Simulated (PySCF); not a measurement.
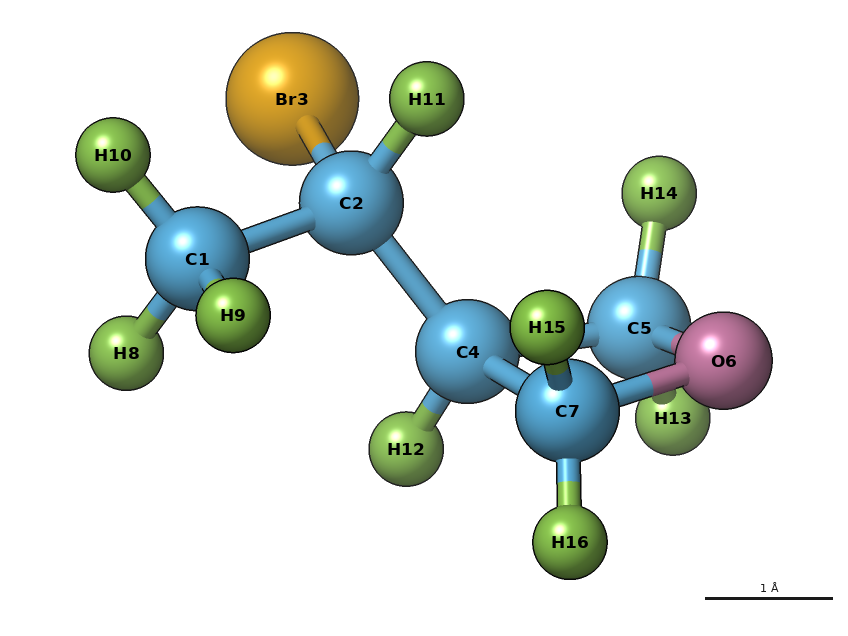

The view is orthographic, and the bar gives the scale. Geometry: a frame of a GFN2-xTB molecular-dynamics simulation, not a minimum.

Reconstruct the coordinates (Å) as seen: x to the right, y up, z towards the viewer, origin at the mean of the atomic positions.

```xyz
16
C5H9BrO
C   -1.90   0.36   0.55
C   -0.68   0.80  -0.12
Br  -1.15   1.63  -1.86
C    0.24  -0.38  -0.30
C    1.60  -0.19  -0.97
O    2.27  -0.45   0.29
C    1.03  -0.85   0.94
H   -2.47  -0.39  -0.07
H   -1.62  -0.09   1.51
H   -2.57   1.18   0.70
H   -0.08   1.63   0.34
H   -0.25  -1.15  -0.84
H    1.87  -0.90  -1.77
H    1.76   0.88  -1.38
H    0.87  -0.19   1.82
H    1.05  -1.89   1.16
```

The PBE0/pcSseg-1 NMR shielding run behind this (16 atoms in its input) took 76 s of wall time on one thread (processor not recorded).
